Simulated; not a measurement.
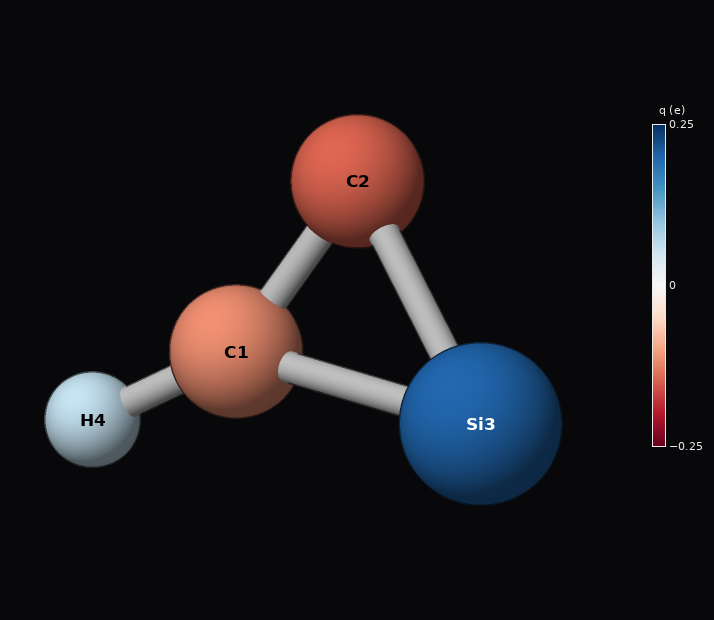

Atoms are coloured by their Mulliken charges. State: neutral, doublet. The geometry was computed by an optimisation with PBE-D4/def2-SVP. No frequency run is at hand to confirm it as a minimum. Level of theory: UKS PBE-D4/def2-SVP.

**Which atom carries the highest charge (most positive or least negative)?**

Si3 (0.20 e).

**And the lowest?**

C2 (−0.15 e).

Give the Mulliken charges atom by atom.

| atom | value (e) |
| --- | --- |
| C1 | −0.12 |
| C2 | −0.15 |
| Si3 | 0.20 |
| H4 | 0.06 |

Mulliken values depend strongly on the basis set and can even reverse the polarity of a bond.

The run behind this (4 atoms in its input) took 12 s of wall time on 2 threads of Arm Neoverse V1. The host was shared with other jobs. The program was a development build.
